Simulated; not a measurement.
# Simulated STM of Nb(100)-c(2x2)-Cu surface alloy, part 3 of 3

What would an STM show on Nb(100)-c(2x2)-Cu surface alloy at several biases?

Plane-wave DFT, PBE, built-in PAW (the session's first sound run).

So far, work function, upper face (eV): step 2 (relaxation) 3.78; step 3 (band densities for the images) 3.76.

## (4) The same run with other settings

Level of this step: plane-wave DFT, PBE, built-in PAW; Tersoff-Hamann images.

A run with a changed input: it repeats the earlier run that gave the images with kpoints.mp_grid.grid from [14, 14, 1] to [3, 3, 1]; its output block differs too.

The input, input.yaml:

```yaml
crystal:
  lattice:
    - [4.6669047558, 0.0, 0.0]
    - [0.0, 4.6669047558, 0.0]
    - [0.0, 0.0, 23.9]
  atoms:
    - { symbol: Nb, position: [0.0, 0.0, 0.3556485356] }
    - { symbol: Nb, position: [0.5, 0.5, 0.3556485356] }
    - { symbol: Nb, position: [0.0, 0.5, 0.4246861925] }
    - { symbol: Nb, position: [0.5, 0.0, 0.4246861925] }
    - { symbol: Nb, position: [0.0, 0.0, 0.495089458] }
    - { symbol: Nb, position: [0.5, 0.5, 0.4900808741] }
    - { symbol: Nb, position: [0.0, 0.5, 0.5639274638] }
    - { symbol: Nb, position: [0.5, 0.0, 0.5639274638] }
    - { symbol: Nb, position: [0.0, 0.0, 0.6232753208] }
    - { symbol: Cu, position: [0.5, 0.5, 0.61777495] }
kpoints:
  mp_grid: { grid: [3, 3, 1] }
hamiltonian:
  xc: pbe
scf:
  occupations: { method: fermi_dirac, width: 0.05 }
  convergence: { dr2_threshold: 1.0e-09 }
  n_extra_bands: 22
efield:
  axis: 3
  dipole_correction: true
  ramp_position: 0.97
  ramp_width: 0.06
output:
  band_densities: [{ e_range: [-1.0, 0] }, { e_range: [0, 1.0] }]
  write_potential: true
  write_density: true
  volumetric_format: npy
```

On the command line:

```
dft run input.yaml --threads 4 --pin off --max-ram 6144MiB --backend cpu --events-out ev --progress --plain --runs-dir out
```

Numbers of over 12 decimals in the logs are rounded to 6 here.

The program printed:

```text
[...]
Crystal: 10 atoms, lattice volume = 520.542 Å³
Basis set: ecut = 420 eV, 10111 PW (Γ)
Bands: 90, of which v1, the nominal top of the filled ones, is band 68 counted from 1 (67 counted from 0)
Symmetry: 8 space group operations
[...]
k-points: 3 of 9
[...]
SCF iter   1: F=—  HF=-47589.696806 eV  |F-HF|=—  |Δ(HF+E_count)|=         —  Δρ=1.07e-2  dr2=1.49e1  ethr=1.77e-3  p=0.016 e·Å  D=5.61e-3 V/Å  ΔV_dip=-0.13 eV  dr2_dipole=5.89e0  V_vac-E_F(+/−)=3.96/4.10 eV  ⟨swp⟩=9.0  Hψ=1202  notcnv=0  defer=8
[...]
SCF iter  15: F=-47589.382851 eV  HF=-47589.382851 eV  |F-HF|=1.32e-9  |Δ(HF+E_count)|=   2.85e-9  Δρ=1.42e-7  dr2=1.84e-10  ethr=1.00e-12  p=-0.035 e·Å  D=-1.21e-2 V/Å  ΔV_dip=0.29 eV  dr2_dipole=1.16e-12  V_vac-E_F(+/−)=3.96/3.67 eV  ⟨swp⟩=12.3  Hψ=1017  notcnv=0
SCF 1 converged in 15 iterations: F = -47589.382851 eV  dr2 = 1.84e-10
[...]
SCF converged after 15 iterations
Free energy (F): -47589.382851 eV
[...]
Internal energy: -47589.225111 eV  (E = F + TS)
E sigma→0 (E₀):  -47589.303981 eV
Entropy (-TS):   -0.157740 eV (-15.774 meV/atom)
Fermi energy:    3.540240 eV
Dipole field:    D = -0.012137 V/Å  (p = -0.034916 e·Å, saw-weighted, corrected)
Work function:   Φ+ = 3.9640 eV   Φ− = 3.6739 eV
[...]
--- Band table (eV) ---
  k-point 0: bands = [... 64 lower, 3.5589, 3.6561, 3.6561, 3.8851, 3.8851, 4.0965, 4.1040, 4.1040, ... 18 higher]
  k-point 1: bands = [... 64 lower, 2.8677, 3.0766, 3.2367, 3.3019, 3.3171, 3.5372, 3.6645, 3.8914, ... 18 higher]
  k-point 2: bands = [... 64 lower, 3.2174, 3.4337, 3.4827, 3.5594, 3.6028, 3.8423, 4.0070, 4.2267, ... 18 higher]
--- Band densities, each state counted as filled ---
  window                                       electrons  max residual (eV)  cut levels
  e_range: [-1, 0]                             12.444444             2.8e-6           0
  e_range: [0, 1]                              12.444444             9.8e-5           0
```

Wall time 10 s (4 threads of Arm Neoverse N1, shared host); peak memory 0.9 GiB; 40 s of CPU time.

```
                                    quantity  this run  earlier run  difference
              work function, upper face (eV)     3.964        3.758        0.21
              work function, lower face (eV)     3.674        3.720      -0.046
               dipole along the normal (e·Å)  -0.03492    -0.004644      -0.030
                decay constant at -1 V (Å⁻¹)     1.144        1.147     -0.0028
corrugation at -1 V, setpoint from 2.5 Å (Å)    0.2039       0.3044       -0.10
                decay constant at +1 V (Å⁻¹)    0.9755       0.9056       0.070
corrugation at +1 V, setpoint from 2.5 Å (Å)    0.5331       0.1724        0.36
```

What moves beyond 0.01 in its unit (for the dipole 0.5 % and 5e-5 e·Å, for corrugations under 0.1 Å a tenth of their size): dipole along the normal (-0.0303 e·Å), corrugation at +1 V, setpoint from 2.5 Å (+0.361 Å), work function, upper face (+0.206 eV), corrugation at -1 V, setpoint from 2.5 Å (-0.101 Å) and decay constant at +1 V (+0.0699 Å⁻¹), among others.

The change shows in the results, which are not taken further.

## (5) The same run with other settings

Another changed input: it repeats the earlier run that gave the images with scf.algorithm to density_mixing, basis.xc_grid to 2 and kpoints.mp_grid.grid from [14, 14, 1] to [18, 18, 1]; its output block differs too.

input.yaml, as its differences from that of step 4:

```diff
@@ -17,3 +17,3 @@
 kpoints:
-  mp_grid: { grid: [3, 3, 1] }
+  mp_grid: { grid: [18, 18, 1] }
 hamiltonian:
@@ -24,2 +24,3 @@
   n_extra_bands: 22
+  algorithm: density_mixing
 efield:
@@ -34 +35,3 @@
   volumetric_format: npy
+basis:
+  xc_grid: 2
```

The program printed:

```text
[...]
Crystal: 10 atoms, lattice volume = 520.542 Å³
Basis set: ecut = 420 eV, 10111 PW (Γ), exchange–correlation on 64×64×320 points (8 copies of the dense FFT grid, shifted against one another)
Bands: 90, of which v1, the nominal top of the filled ones, is band 68 counted from 1 (67 counted from 0)
Symmetry: 8 space group operations
[...]
k-points: 55 of 324
[...]
SCF iter   1: F=—  HF=-47589.561309 eV  |F-HF|=—  |Δ(HF+E_count)|=         —  Δρ=1.01e-2  dr2=1.24e1  ethr=1.77e-3  p=0.016 e·Å  D=5.61e-3 V/Å  ΔV_dip=-0.13 eV  dr2_dipole=4.35e0  V_vac-E_F(+/−)=3.93/4.07 eV  ⟨swp⟩=8.7  Hψ=21886  notcnv=0  defer=240
[...]
SCF iter  12: F=-47589.338010 eV  HF=-47589.338010 eV  |F-HF|=7.28e-11  |Δ(HF+E_count)|=   5.82e-9  Δρ=4.18e-7  dr2=8.11e-10  ethr=1.00e-12  p=-0.005 e·Å  D=-1.63e-3 V/Å  ΔV_dip=0.04 eV  dr2_dipole=4.18e-13  V_vac-E_F(+/−)=3.76/3.72 eV  ⟨swp⟩=12.7  Hψ=18713  notcnv=0
SCF 1 converged in 12 iterations: F = -47589.338010 eV  dr2 = 8.11e-10
[...]
SCF converged after 12 iterations
Free energy (F): -47589.338010 eV
[...]
Internal energy: -47589.217155 eV  (E = F + TS)
E sigma→0 (E₀):  -47589.277583 eV
Entropy (-TS):   -0.120855 eV (-12.086 meV/atom)
Fermi energy:    3.605522 eV
Dipole field:    D = -0.001630 V/Å  (p = -0.004689 e·Å, saw-weighted, corrected)
Work function:   Φ+ = 3.7585 eV   Φ− = 3.7195 eV
[...]
--- Band table (eV; the first three rows and the last of 55) ---
  k-point 0: bands = [... 64 lower, 3.6635, 3.7503, 3.7503, 3.8798, 3.8798, 4.1453, 4.1453, 4.1844, ... 18 higher]
  k-point 1: bands = [... 64 lower, 3.6299, 3.7451, 3.7700, 3.8091, 3.8603, 4.0201, 4.1012, 4.3649, ... 18 higher]
  k-point 2: bands = [... 64 lower, 3.5020, 3.6829, 3.6926, 3.8087, 3.8266, 3.9312, 3.9877, 4.5204, ... 18 higher]
  k-point 54: bands = [... 64 lower, 3.1464, 3.2555, 3.6616, 3.8102, 3.8102, 3.9104, 4.3565, 4.3565, ... 18 higher]
--- Band densities, each state counted as filled ---
  window                                       electrons  max residual (eV)  cut levels
  e_range: [-1, 0]                             13.351852             4.9e-6           0
  e_range: [0, 1]                              11.913580             4.5e-4           0
```

Elapsed: 2.9 min, on 4 threads; peak memory 3 GiB.

This step gave:

```
energy at zero smearing        : -47589.2776 eV
work function, lower face      : 3.719 eV
dipole along the normal        : -0.004689 e·Å
decay constant at -1 V         : 1.149 Å⁻¹
decay constant at +1 V         : 0.9153 Å⁻¹
step between the vacuum levels : 0.03896 eV
```

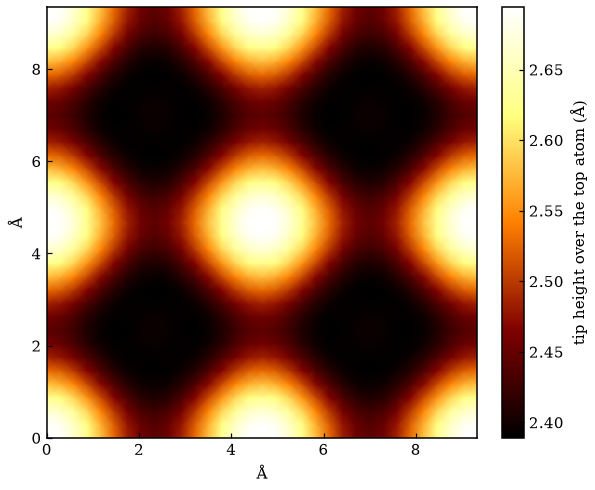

Tip height over the top atom over a1 and a2. Constant current at the density 9.743e-04 e/Å^3, sample bias -1 V. The cell is repeated, with its origin at the lower left corner.

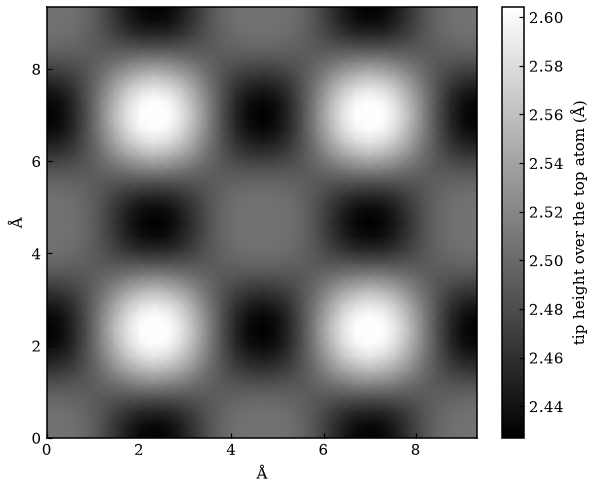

Tip height over the top atom over a1 and a2. Constant current at the density 1.565e-03 e/Å^3, sample bias +1 V. The cell is repeated, with its origin at the lower left corner.

```
                                    quantity   this run  earlier run  difference
              work function, upper face (eV)      3.758        3.758      5.8e-5
              work function, lower face (eV)      3.719        3.720     -3.2e-4
               dipole along the normal (e·Å)  -0.004689    -0.004644     -4.6e-5
                decay constant at -1 V (Å⁻¹)      1.149        1.147      0.0022
corrugation at -1 V, setpoint from 2.5 Å (Å)     0.3138       0.3044      0.0094
                decay constant at +1 V (Å⁻¹)     0.9153       0.9056      0.0097
corrugation at +1 V, setpoint from 2.5 Å (Å)     0.1839       0.1724       0.011
```

What moves beyond 0.01 in its unit (for the dipole 0.5 % and 5e-5 e·Å, for corrugations under 0.1 Å a tenth of their size): corrugation at +1 V, setpoint from 2.5 Å (+0.0114 Å).

## (6) Outcome

```yaml
work_function: 3.76 eV
filled_states_sample_bias_minus_0p3_v_setpoint_the_mean_density_at_2p5_a: corrugation 0.35 Å, highest over Cu
filled_states_sample_bias_minus_0p3_v_setpoint_the_mean_density_at_4_a: corrugation 0.39 Å, highest over Cu
filled_states_sample_bias_minus_1_v_setpoint_the_mean_density_at_2p5_a: corrugation 0.30 Å, highest over Nb
filled_states_sample_bias_minus_1_v_setpoint_the_mean_density_at_4_a: corrugation 0.14 Å, highest over Nb
filled_states_sample_bias_minus_2_v_setpoint_the_mean_density_at_2p5_a: corrugation 0.19 Å, highest over Nb
filled_states_sample_bias_minus_2_v_setpoint_the_mean_density_at_4_a: corrugation 0.080 Å, highest over Nb
empty_states_sample_bias_plus_0p3_v_setpoint_the_mean_density_at_2p5_a: corrugation 0.30 Å, highest over Cu
empty_states_sample_bias_plus_0p3_v_setpoint_the_mean_density_at_4_a: corrugation 0.43 Å, highest over Cu
empty_states_sample_bias_plus_1_v_setpoint_the_mean_density_at_2p5_a: corrugation 0.17 Å, highest over Cu
empty_states_sample_bias_plus_1_v_setpoint_the_mean_density_at_4_a: corrugation 0.10 Å, highest over Cu
empty_states_sample_bias_plus_2_v_setpoint_the_mean_density_at_2p5_a: corrugation 0.86 Å, highest over Nb
empty_states_sample_bias_plus_2_v_setpoint_the_mean_density_at_4_a: corrugation 0.54 Å, highest over Nb
```

What this shows: The bright spots lie over Cu or, by bias and height, over Nb in the filled states and over Cu or, by bias and height, over Nb in the empty states, with corrugations from 0.080 to 0.86 Å. Between 3 and 5 Å the density falls as exp(−2κz) with κ from 0.80 to 1.15 Å⁻¹, so the current drops by a factor of 5.0 to 9.9 per ångström. The Tersoff-Hamann model takes an s-wave tip and leaves out forces between tip and sample. Images nearer than 3 Å are at the edge of what it can describe. The in-plane cell was held at the value typed in, not relaxed. Spin-orbit coupling is left out.

[Logs are printed without paths, hosts, clocks, repeated set-up lines and the standing remarks that a program may print on its own settings, such as how far it seeks lower states.]

[Hosts, paths, dates, database ids (printed as entryN), source tags and the programs' standing remarks are cut or masked in the printed files.]
